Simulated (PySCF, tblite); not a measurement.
**C4H16GeN2Si: geometry, infrared bands and NMR shifts**

Wanted: the infrared bands and NMR shifts of C4H16GeN2Si (`CN(C)[Si@H](C)[N](C)[GeH3]`), by calculation.

The runs use tblite 0.8.0 and PySCF 2.14.0, with density-fitted response routines of our own; the level of theory stands in each step. All values are computed, except where a source is named. Atoms count from 0, in the outputs and in this text.

### 1 The molecule as given

24 atoms, charge 0, multiplicity 1; geometry from: force field or distance geometry start.

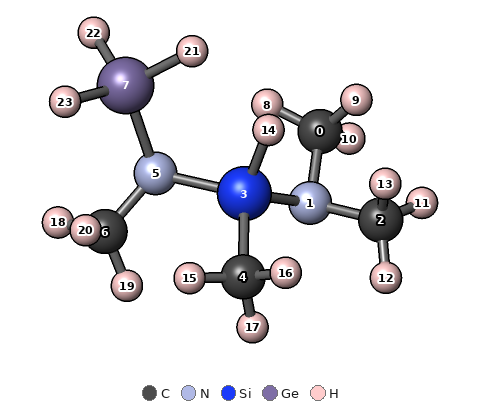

As it starts; carbon dark grey, nitrogen light blue, silicon blue, germanium purple, hydrogen pink, atoms numbered.

### 2 Relaxing the molecule with GFN2-xTB

Job settings and geometry (Å):

```
{"job": {"kind": "relax", "xc": "GFN2-xTB", "basis": "xTB"}, "charge": 0, "multiplicity": 1}
C      1.913700     1.023800    -1.148200
N      1.561600    -0.312800    -0.692200
C      2.662200    -0.706700     0.204300
Si     0.073000    -0.164500     0.302500
C     -0.245700    -1.750200     1.253300
N     -1.346600     0.299100    -0.696500
C     -2.326300    -0.745300    -0.760800
Ge    -2.032300     1.892100     0.020400
H      1.022400     1.560000    -1.503600
H      2.410300     1.542600    -0.291100
H      2.660800     0.923200    -1.939600
H      3.585700    -0.381900    -0.314000
H      2.666500    -1.784600     0.420000
H      2.547300    -0.091100     1.114100
H      0.336200     0.943000     1.259000
H     -1.331200    -1.765300     1.535500
H      0.322200    -1.745600     2.214300
H      0.040400    -2.650800     0.677100
H     -2.999200    -0.511700    -1.611600
H     -1.904300    -1.744200    -0.948000
H     -2.930600    -0.765300     0.189800
H     -1.002000     2.438800     1.043000
H     -2.319200     2.937900    -1.091500
H     -3.376400     1.579100     0.771100
```

On the command line:

```sh
$ OMP_NUM_THREADS=1 python probes_run.py task.json out
```

One launch serves the whole session: the jobs run in the order shown.

What it wrote:

```text
step      E/eV     max force
  0    -713.24986    1.997
  1    -713.45595    0.864
  2    -713.57780    0.689
  3    -713.64020    0.665
  4    -713.70498    0.426
  5    -713.74366    0.489
  6    -713.80320    0.538
  7    -713.85272    0.559
  8    -713.91024    0.567
  9    -713.95676    0.475
 10    -713.99834    0.439
 11    -714.03124    0.450
 12    -714.05768    0.414
 13    -714.08301    0.295
 14    -714.10794    0.358
 15    -714.13341    0.389
 16    -714.16000    0.438
 17    -714.18383    0.460
 18    -714.20630    0.403
 19    -714.22936    0.326
 20    -714.25120    0.405
 21    -714.26995    0.379
 22    -714.28315    0.244
 23    -714.29203    0.294
 24    -714.30165    0.329
 25    -714.31167    0.264
 26    -714.31985    0.238
 27    -714.32691    0.216
 28    -714.33394    0.205
 29    -714.34135    0.261
 30    -714.34812    0.226
 31    -714.35403    0.234
 32    -714.35880    0.163
 33    -714.36403    0.216
 34    -714.36906    0.235
 35    -714.37552    0.193
 36    -714.38079    0.167
 37    -714.38502    0.149
 38    -714.38867    0.128
 39    -714.39217    0.126
 40    -714.39516    0.127
 41    -714.39767    0.102
 42    -714.39984    0.097
 43    -714.40206    0.112
 44    -714.40458    0.111
 45    -714.40716    0.115
 46    -714.40966    0.127
 47    -714.41220    0.141
 48    -714.41489    0.138
 49    -714.41770    0.120
 50    -714.42036    0.114
 51    -714.42281    0.087
 52    -714.42469    0.103
 53    -714.42708    0.094
 54    -714.42944    0.107
 55    -714.43140    0.078
 56    -714.43271    0.066
 57    -714.43378    0.088
 58    -714.43485    0.067
 59    -714.43575    0.100
 60    -714.43639    0.072
 61    -714.43688    0.063
 62    -714.43732    0.049
 63    -714.43795    0.050
 64    -714.43848    0.036
 65    -714.43879    0.034
 66    -714.43899    0.030
 67    -714.43917    0.029
 68    -714.43936    0.028
 69    -714.43952    0.022
 70    -714.43963    0.021
 71    -714.43973    0.021
 72    -714.43984    0.023
 73    -714.43993    0.017
 74    -714.43999    0.017
 75    -714.44003    0.012
 76    -714.44006    0.009
```

Step by step: (not every step is listed)

```csv
step,energy from step 0 (eV),largest force (eV/Å)
0,0.0000,1.9973
1,-0.2061,0.8636
2,-0.3279,0.6889
3,-0.3903,0.6649
4,-0.4551,0.4259
5,-0.4938,0.4891
6,-0.5533,0.5380
7,-0.6029,0.5592
8,-0.6604,0.5674
14,-0.8581,0.3584
20,-1.0013,0.4054
26,-1.0700,0.2381
32,-1.1089,0.1626
38,-1.1388,0.1279
44,-1.1547,0.1107
50,-1.1705,0.1139
56,-1.1829,0.0655
62,-1.1875,0.0495
68,-1.1895,0.0276
71,-1.1899,0.0214
72,-1.1900,0.0226
73,-1.1901,0.0175
74,-1.1901,0.0170
75,-1.1902,0.0120
76,-1.1902,0.0093
```

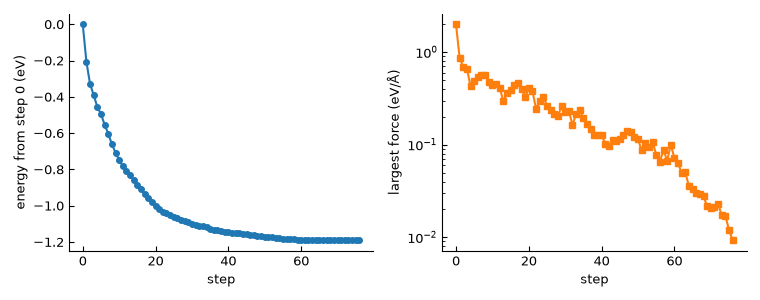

Energy and force, step by step.

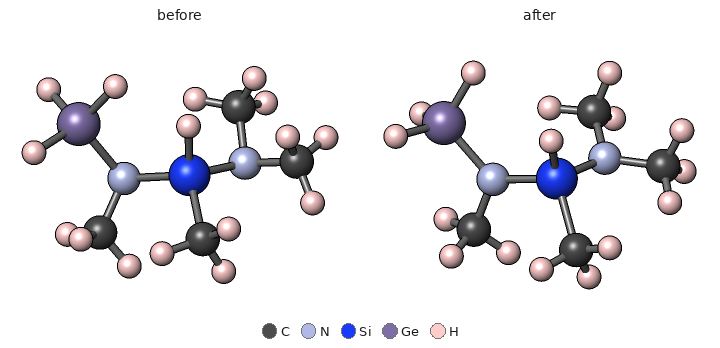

Before and after, at one scale.

Distances of close pairs at the start and the end, largest changes first:

```csv
bond,before (Å),after (Å),change (Å)
N1–Si3,1.796,1.726,-0.070
N5–Ge7,1.877,1.813,-0.064
Ge7–H23,1.571,1.508,-0.063
Si3–N5,1.797,1.734,-0.063
Ge7–H21,1.551,1.492,-0.059
Ge7–H22,1.553,1.506,-0.047
C4–H15,1.122,1.084,-0.038
C4–H16,1.116,1.084,-0.032
```

The next job starts from the end point, and lists it.

### 3 Harmonic vibrations with GFN2-xTB

Job settings and geometry (Å):

```
{"job": {"kind": "ir", "xc": "GFN2-xTB", "basis": "xTB"}, "charge": 0, "multiplicity": 1}
C      1.630498     1.102103    -1.034003
N      1.415084    -0.057309    -0.204565
C      2.653322    -0.710258     0.142849
Si     0.028463    -0.162074     0.817958
C     -0.165786    -1.960158     1.381218
N     -1.339311     0.346003    -0.118653
C     -2.099572    -0.635654    -0.872697
Ge    -2.019975     2.025683    -0.071131
H      0.670005     1.550975    -1.282439
H      2.248914     1.854379    -0.529112
H      2.134658     0.810689    -1.959684
H      3.195827    -0.985123    -0.766114
H      2.444548    -1.609278     0.713324
H      3.301820    -0.059098     0.741474
H      0.066213     0.718599     2.005102
H     -1.164164    -2.133134     1.766113
H      0.532336    -2.193053     2.177024
H      0.004441    -2.663417     0.573408
H     -2.560882    -0.159651    -1.742435
H     -1.450333    -1.434978    -1.224129
H     -2.899964    -1.078481    -0.270085
H     -1.013682     2.923336     0.568304
H     -2.302654     2.439613    -1.491278
H     -3.321538     2.090050     0.687107
```

What it wrote:

```text
mode    cm-1     km/mol
  1     -12.7      0.36
  2      41.0      1.68
  3      56.5      0.44
  4      87.3      0.99
  5     114.6      0.19
  6     131.0      0.33
  7     151.8      0.46
  8     162.3      1.01
  9     172.9      1.95
 10     197.6      3.11
 11     205.5      5.75
 12     227.3      8.52
 13     266.3      5.13
 14     287.4      7.82
 15     313.1      6.96
 16     386.6      4.66
 17     492.7     21.66
 18     533.3     79.96
 19     565.7    105.40
 20     652.9    125.49
 21     667.2     16.86
 22     702.7     92.01
 23     754.8    239.60
 24     777.9    286.42
 25     806.4    178.21
 26     818.8     18.74
 27     830.7    171.50
 28     851.0    356.78
 29     891.6    143.16
 30    1032.3    122.68
 31    1052.6      2.75
 32    1088.6      0.50
 33    1091.7     16.59
 34    1128.5      5.74
 35    1134.9     49.78
 36    1173.3    130.72
 37    1203.1     37.00
 38    1295.5     75.19
 39    1375.5     16.30
 40    1409.4      1.95
 41    1421.3      0.19
 42    1423.3      0.53
 43    1475.5      0.55
 44    1485.4      5.44
 45    1488.2      1.93
 46    1495.7      4.47
 47    1497.0      1.54
 48    1501.2      2.77
 49    1506.9      0.49
 50    1509.9      2.00
 51    1906.6    214.00
 52    1957.6    512.76
 53    2062.8    380.93
 54    2122.5    397.39
 55    2890.7     56.15
 56    2892.9     92.78
 57    2897.0     56.96
 58    2936.4     50.72
 59    2947.7     14.85
 60    2951.7    107.89
 61    3003.7     54.10
 62    3004.1     15.89
 63    3050.6     31.44
 64    3057.1     29.19
 65    3059.7     44.94
 66    3062.9     18.05
```

The strongest bands and the atoms that carry them (share of the mass-weighted mode):

```csv
cm⁻¹,km/mol,atoms
755,239.6,"H21 28 %, H22 19 %, Si3 10 %"
778,286.4,"Si3 23 %, C4 23 %, H22 15 %, H21 14 %"
806,178.2,"H21 51 %, H22 23 %, H23 19 %"
851,356.8,"H23 40 %, H22 32 %"
1907,214.0,"H23 57 %, H22 33 %"
1958,512.8,"H22 59 %, H23 38 %"
2063,380.9,H21 87 %
2122,397.4,H14 95 %
```

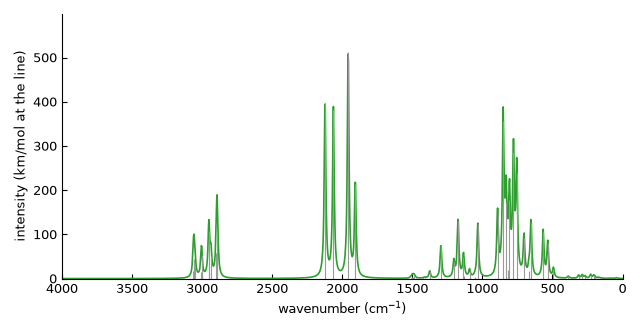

The infrared spectrum from these modes, unscaled. Lines are broadened to a width of 14 cm⁻¹ (Lorentzian).

### 4 Nuclear shieldings: PBE0/pcSseg-1

The job, as its differences from that of step 3:

```diff
@@ -1,2 +1,2 @@
-{"job": {"kind": "ir", "xc": "GFN2-xTB", "basis": "xTB"}, "charge": 0, "multiplicity": 1}
+{"job": {"kind": "nmr", "xc": "PBE0", "basis": "pcSseg-1"}, "charge": 0, "multiplicity": 1}
 C      1.630498     1.102103    -1.034003
```

With the program's defaults for keys left out, this is: GIAO PBE0/pcSseg-1 NMR shielding, non-relativistic, gas phase.

What it wrote:

```text
coarse grid: 84344 points
cycle   1  E = -2637.0045107962  dE = -2.134e-02  |g| = 9.982e-01  |ddm| = 4.335e+00
cycle   2  E = -2636.9209992340  dE =  8.351e-02  |g| = 1.138e+00  |ddm| = 1.488e+00
cycle   3  E = -2637.1065535740  dE = -1.856e-01  |g| = 1.909e-01  |ddm| = 1.050e+00
cycle   4  E = -2637.1136607790  dE = -7.107e-03  |g| = 6.632e-02  |ddm| = 2.092e-01
cycle   5  E = -2637.1144287333  dE = -7.680e-04  |g| = 1.072e-02  |ddm| = 5.964e-02
cycle   6  E = -2637.1144508480  dE = -2.211e-05  |g| = 4.472e-03  |ddm| = 1.432e-02
cycle   7  E = -2637.1144546138  dE = -3.766e-06  |g| = 9.525e-04  |ddm| = 4.500e-03
final grid: 177736 points
cycle   8  E = -2637.1144786348  dE =  5.254e-08  |g| = 1.330e-03  |ddm| = 3.558e-03
cycle   9  E = -2637.1144781067  dE =  5.281e-07  |g| = 2.082e-03  |ddm| = 3.025e-03
cycle  10  E = -2637.1144790029  dE = -8.962e-07  |g| = 1.271e-04  |ddm| = 1.902e-03
cycle  11  E = -2637.1144790066  dE = -3.734e-09  |g| = 3.174e-05  |ddm| = 1.514e-04
cycle  12  E = -2637.1144790068  dE = -1.705e-10  |g| = 5.404e-06  |ddm| = 2.587e-05
converged SCF energy = -2637.1144790068

GIAO shielding tensors (ppm)
atom      isotropic    diamagn.    paramagn.     s11        s22        s33       span
  0 C      147.708     247.619     -99.911    124.458    135.383    183.283     58.825
  1 N      233.709     331.070     -97.361    208.423    231.671    261.033     52.609
  2 C      148.595     244.433     -95.837    125.313    134.410    186.063     60.750
  3 Si     364.463     885.590    -521.128    320.515    384.658    388.216     67.701
  4 C      190.619     257.625     -67.006    183.380    193.463    195.013     11.633
  5 N      263.030     335.217     -72.187    238.341    254.915    295.833     57.492
  6 C      150.881     243.512     -92.631    127.759    138.434    186.450     58.691
  7 Ge    1450.467    2756.745   -1306.278   1310.217   1373.593   1667.591    357.373
  8 H       28.488      33.678      -5.191     22.043     30.605     32.815     10.771
  9 H       29.529      30.904      -1.375     25.656     26.483     36.448     10.792
 10 H       29.427      31.192      -1.765     25.186     26.658     36.438     11.252
 11 H       29.309      29.463      -0.155     24.913     26.428     36.585     11.672
 12 H       29.051      31.347      -2.297     23.048     29.650     34.454     11.407
 13 H       29.401      29.131       0.269     24.617     26.823     36.762     12.145
 14 H       26.769      33.295      -6.526     22.975     26.084     31.247      8.271
 15 H       31.662      32.416      -0.754     26.568     29.900     38.518     11.951
 16 H       31.436      31.865      -0.429     26.601     29.134     38.572     11.971
 17 H       31.557      33.895      -2.339     28.083     29.189     37.398      9.315
 18 H       29.194      30.402      -1.208     23.838     27.242     36.503     12.665
 19 H       28.807      32.212      -3.406     23.591     27.706     35.123     11.532
 20 H       28.865      29.891      -1.026     24.178     25.608     36.811     12.633
 21 H       27.277      30.378      -3.101     19.902     24.338     37.591     17.689
 22 H       27.290      29.913      -2.622     20.403     22.976     38.491     18.088
 23 H       27.098      29.105      -2.006     19.889     22.144     39.261     19.372
```

It took 2 min on 1 thread of Arm Neoverse N1, shared host; peak memory 1.2 GiB.

The references, computed at this level on geometries of the same kind, shield at (ppm): ¹H TMS 31.72, ¹³C TMS 186.9, ²⁹Si TMS 349.2, ¹⁵N NH3 267.7, ⁷³Ge GeMe4 1331. Their shielding less the atom's gives the shift. The references are single molecules in the gas phase, so shifts against H2O, NH3, PH3, H3PO4 or CFCl3 are not on the usual liquid scales and can be off by tens of ppm. Atoms listed in one row are averaged.

```csv
atoms,environment,σ (ppm),δ (ppm)
"C0, C2",methyl carbon bonded to N,148.2,38.8
C6,methyl carbon bonded to N,150.9,36.0
C4,methyl carbon bonded to Si,190.6,-3.7
H14,"hydrogen on a silicon bonded to C, 2 N",26.77,4.95
"H21, H22, H23",hydrogen on a germanium bonded to N,27.22,4.50
"H18, H19, H20",hydrogen on a methyl carbon bonded to N,28.96,2.76
"H8, H9, H10, H11, H12, H13",hydrogen on a methyl carbon bonded to N,29.20,2.52
"H15, H16, H17",hydrogen on a methyl carbon bonded to Si,31.55,0.17
N1,"nitrogen bonded to 2 C, Si",233.7,34.0
N5,"nitrogen bonded to C, Ge, Si",263.0,4.7
Si3,"silicon bonded to C, 2 N, H",364.5,-15.3
Ge7,"germanium bonded to N, 3 H",1450,-120
```

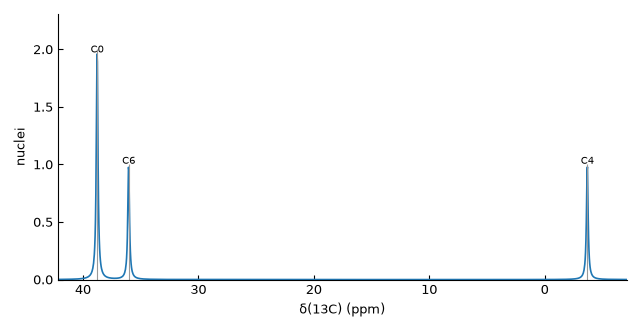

¹³C lines at the computed shifts, without couplings. Lines are broadened to a width of 0.17 ppm (Lorentzian).

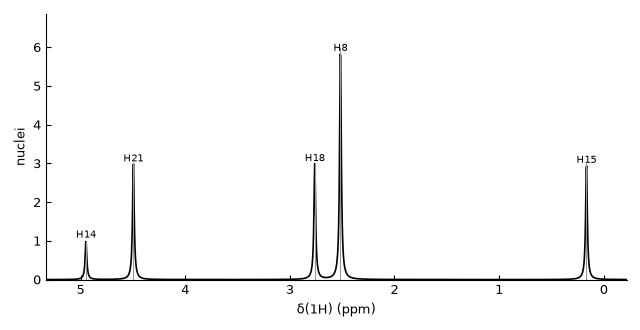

¹H lines at the computed shifts, without couplings. Lines are broadened to a width of 0.02 ppm (Lorentzian).

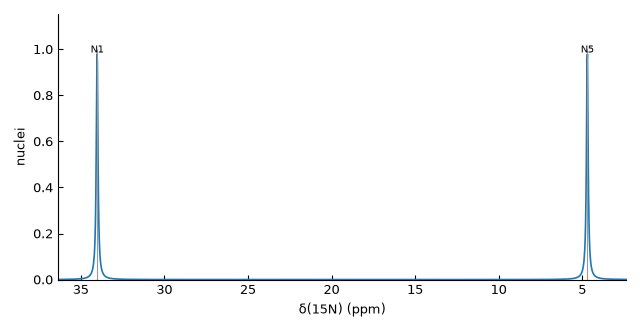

¹⁵N lines at the computed shifts, without couplings. Lines are broadened to a width of 0.12 ppm (Lorentzian).

Charges from the same density, by scheme (e):

```csv
atoms,Mulliken,IAO,Hirshfeld,ESP fit
"C0, C2",-0.08,-0.29,-0.07,-0.37
N1,-0.78,-0.52,-0.18,-0.25
Si3,1.06,1.12,0.40,0.87
C4,-0.67,-0.74,-0.22,-0.87
N5,-1.04,-0.74,-0.26,-0.37
C6,-0.05,-0.29,-0.07,-0.27
Ge7,0.43,0.61,0.35,0.32
```

Hirshfeld charges:

C0 -0.07; N1 -0.18; C2 -0.07; Si3 0.40; C4 -0.22; N5 -0.26; C6 -0.07; Ge7 0.35; H8 0.03; H9 0.03; H10 0.04; H11 0.04; H12 0.04; H13 0.03; H14 -0.10; H15 0.04; H16 0.04; H17 0.04; H18 0.04; H19 0.04; H20 0.03; H21 -0.06; H22 -0.08; H23 -0.08

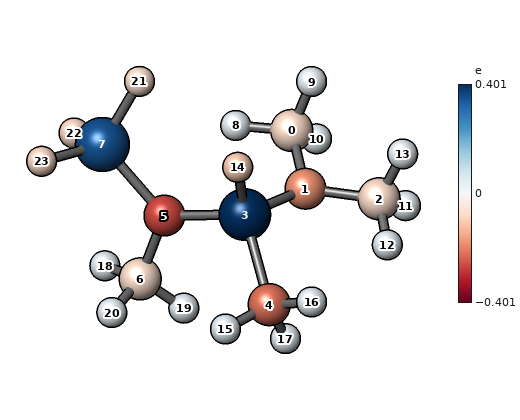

Hirshfeld charges, as colours on the atoms.

Mayer bond orders: C0–N1 0.97, N1–C2 0.97, N1–Si3 0.95, Si3–C4 0.94, Si3–N5 0.91, N5–C6 0.94, N5–Ge7 0.82.

### 5 Outcome

```
                                                               quantity                             value
                              strongest single infrared mode (GFN2-xTB)             1958 cm⁻¹, 513 km/mol
                                           zero-point energy (GFN2-xTB)                    119.7 kcal/mol
¹³C shifts against TMS (PBE0/pcSseg-1, means over atoms taken as alike)              38.8, 36.0, -3.7 ppm
 ¹H shifts against TMS (PBE0/pcSseg-1, means over atoms taken as alike)  4.95, 4.50, 2.76, 2.52, 0.17 ppm
                                 ¹⁵N shifts against NH3 (PBE0/pcSseg-1)                     34.0, 4.7 ppm
                                ²⁹Si shifts against TMS (PBE0/pcSseg-1)                         -15.3 ppm
                              ⁷³Ge shifts against GeMe4 (PBE0/pcSseg-1)                          -120 ppm
```

**Reading.** Over 76 steps the energy fell by 1.190 eV; of the close pairs, N1–Si3 changed most, 1.796 to 1.726 Å. The lowest mode is slightly imaginary (13i cm⁻¹), a soft motion within the noise of the Hessian, so the minimum is not strictly shown. The strongest single mode, at 1958 cm⁻¹, moves mainly H22 and H23. GFN2-xTB is a fitted tight-binding method: band positions and strengths are rough. Its intensities can rank the bands wrongly. At PBE0/pcSseg-1: The widest tensor belongs to Ge7: span 357 ppm, with a paramagnetic part of -1306 ppm. Spin-orbit coupling is left out, which matters for shieldings and couplings at and beside the heavy atoms.
